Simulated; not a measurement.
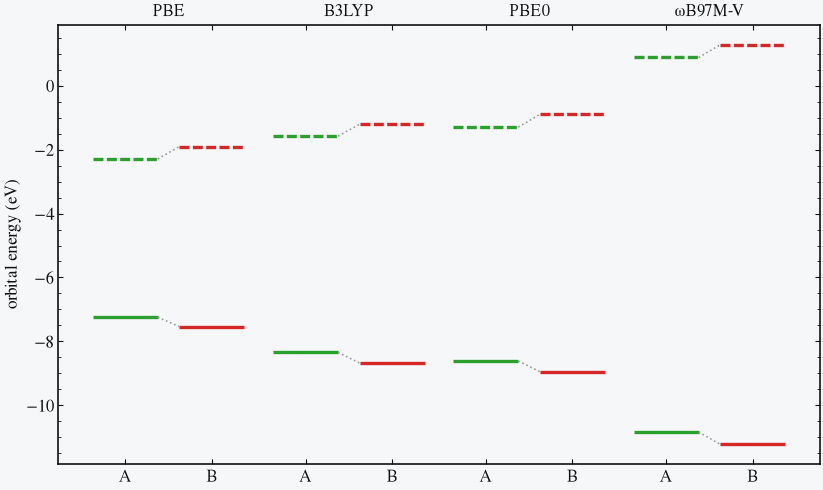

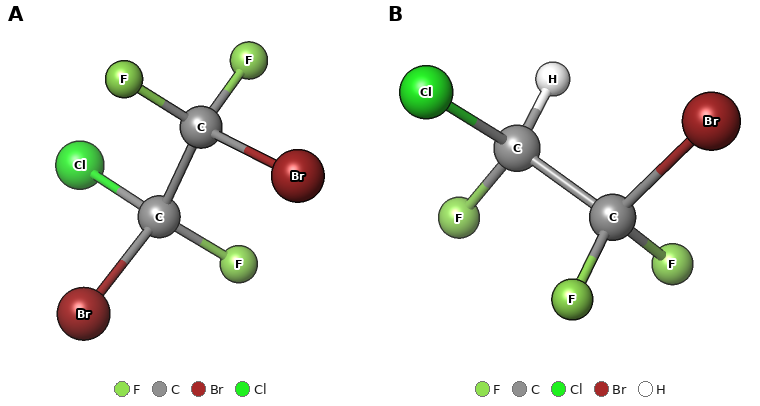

One change: A, C₂Br₂ClF₃ (SMILES FC(F)(Br)[C@](F)(Cl)Br), becomes B, C₂HBrClF₃ (SMILES F[C@@H](Cl)C(F)(F)Br). Br on C is replaced by H. HOMO (solid) and LUMO (dashed) computed in def2-TZVPP at PBE0-D4/def2-TZVP geometries, both minima by their frequencies, gas phase. Empty levels above zero depend strongly on the basis.

### What does the change do to HOMO and LUMO?

PBE: the HOMO falls by 0.29 eV, the LUMO rises by 0.39 eV, and the separation goes from 4.95 to 5.63 eV. B3LYP: the HOMO falls by 0.33 eV, the LUMO rises by 0.37 eV, and the separation goes from 6.76 to 7.47 eV. PBE0: the HOMO falls by 0.34 eV, the LUMO rises by 0.40 eV, and the separation goes from 7.31 to 8.05 eV. ωB97M-V: the HOMO falls by 0.38 eV, the LUMO rises by 0.40 eV, and the separation goes from 11.72 to 12.50 eV.

### Do the functionals agree on the effect?

They agree on the direction for both levels; the HOMO shift lies between −0.38 and −0.29 eV and the LUMO shift between 0.37 and 0.40 eV, while the separations themselves differ by up to 6.9 eV between functionals.

Known limits of this run: one conformer of each flexible molecule.
